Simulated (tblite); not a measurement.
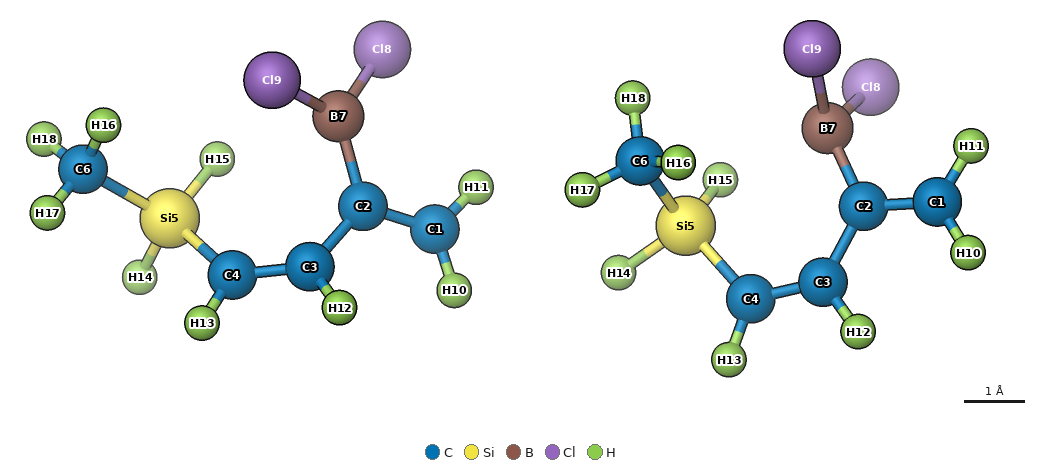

Two geometries of C5H9BCl2Si, drawn at one scale. One is the start of a relaxation, the other its converged end. The picture is a ball-and-stick view, seen face on.

Method: GFN2-xTB geometry optimisation, gas phase (tblite). 

Which one is relaxed?

The left one is the relaxed one. The largest moves after the best rigid fit, 1.52 Å, are those of H11 and H18. By element the largest moves are H 1.52 Å, Cl 1.37 Å, C 1.05 Å, B 0.79 Å, Si 0.17 Å. Near-neighbour distances that change, for instance: Si5–B7 2.916 → 3.425 Å, B7–Cl8 1.884 → 1.720 Å, B7–Cl9 1.870 → 1.720 Å, C4–Si5 1.814 → 1.885 Å. Bond angles that change, for instance: C2–B7–Cl9 112.5° → 120.6°, Cl8–B7–Cl9 112.2° → 118.2°, C3–C4–Si5 122.3° → 128.2°. Among other motions, groups turn about C2–C3 by about 45°, C4–Si5 by about 45°, Si5–C6 by about 40°. Over 239 geometry steps the energy falls by 25.5 kcal/mol. Cost: 4.5 s on 1 thread of Arm Neoverse N1, with other jobs on the host.
